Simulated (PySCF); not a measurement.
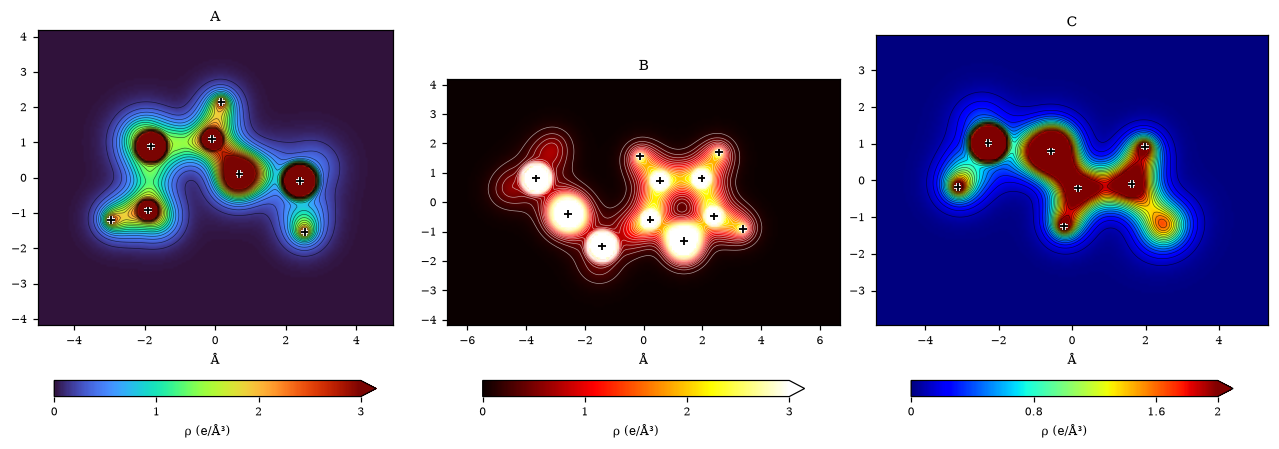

The electron density of 3 systems, each on a plane through atoms (crosses mark nuclei in the plane).

All numbers below come from CAM-B3LYP/def2-SVPD, SCF density, gas phase (PySCF).

System 1: C₄H₉NSi, the plane of atoms Si1, N2 and C3. Geometry: GFN2-xTB.

```xyz
15

Si    3.0129   -0.2539    0.4174
N     1.3064   -0.3393    0.5646
C     0.3457    0.0492   -0.1416
C    -1.0447   -0.1757    0.2536
C    -2.0743   -0.4378   -0.8213
C    -2.0833    0.8628   -0.1017
H     3.4344   -1.6525    0.4333
H     3.5449    0.4094   -0.7821
H     3.4261    0.4798    1.6110
H     0.4730    0.5795   -1.0980
H    -1.1541   -0.6971    1.1955
H    -2.8455   -1.1605   -0.6046
H    -1.7347   -0.4543   -1.8460
H    -2.8615    1.0544    0.6203
H    -1.7498    1.7440   -0.6288
```

System 2: C₄H₈O₂Si₂ (SMILES [SiH3]O[SiH2]c1ccco1), the plane of atoms C6, C5 and H14. Geometry: GFN2-xTB.

```xyz
16

Si    3.0656    0.3262   -0.3826
O     1.8914   -0.5501    0.3024
Si    0.6240   -1.3373    0.9241
C    -0.9105   -0.3432    0.5213
C    -1.1138    0.8464   -0.1285
C    -2.5048    1.0892   -0.1153
C    -3.0558    0.0317    0.5419
O    -2.1084   -0.8333    0.9281
H     2.6092    1.7148   -0.4279
H     4.2420    0.1687    0.4693
H     3.2710   -0.2203   -1.7225
H     0.5854   -2.6532    0.2847
H     0.8438   -1.4134    2.3692
H    -0.3527    1.4638   -0.5605
H    -3.0220    1.9282   -0.5346
H    -4.0719   -0.2092    0.7872
```

System 3: C₂H₇NSSi (SMILES CS/C=N/[SiH3]), the plane of atoms S2, C3 and N4. Geometry: GFN2-xTB.

```csv
atom,x (Å),y (Å),z (Å)
C,2.1412,0.5633,-0.3197
S,1.9297,-0.9695,0.6229
C,0.1924,-1.0225,0.7069
N,-0.5162,-0.1343,0.1855
Si,-2.2073,0.1529,0.0615
H,1.6458,0.4494,-1.2787
H,1.6866,1.3757,0.2384
H,3.2065,0.7225,-0.4456
H,-0.1416,-1.9042,1.2570
H,-2.2478,1.3997,-0.6978
H,-2.8734,-0.9376,-0.6535
H,-2.8145,0.3040,1.3854
```

Match each panel to its system.

Answer. Panel A is system 3, C₂H₇NSSi: the plane holds C, S, N, Si and H. C–N (1.25 Å): the density is about 2.9 e/Å³ at the midpoint. Panel B is system 2, C₄H₈O₂Si₂: the plane holds Si, O, C and H. C–O (1.34 Å): the density is about 2.5 e/Å³ at the midpoint. Panel C is system 1, C₄H₉NSi: the plane holds Si, N, C and H. C–N (1.25 Å): ρ is about 2.9 e/Å³ halfway.

Cost: 3 timed runs behind this (TDDFT CAM-B3LYP/def2-SVPD; inputs of 12 to 16 atoms) took 26 to 81 s of wall time each, on one thread of Arm Neoverse V1. The hosts were shared with other jobs, which can slow a run.
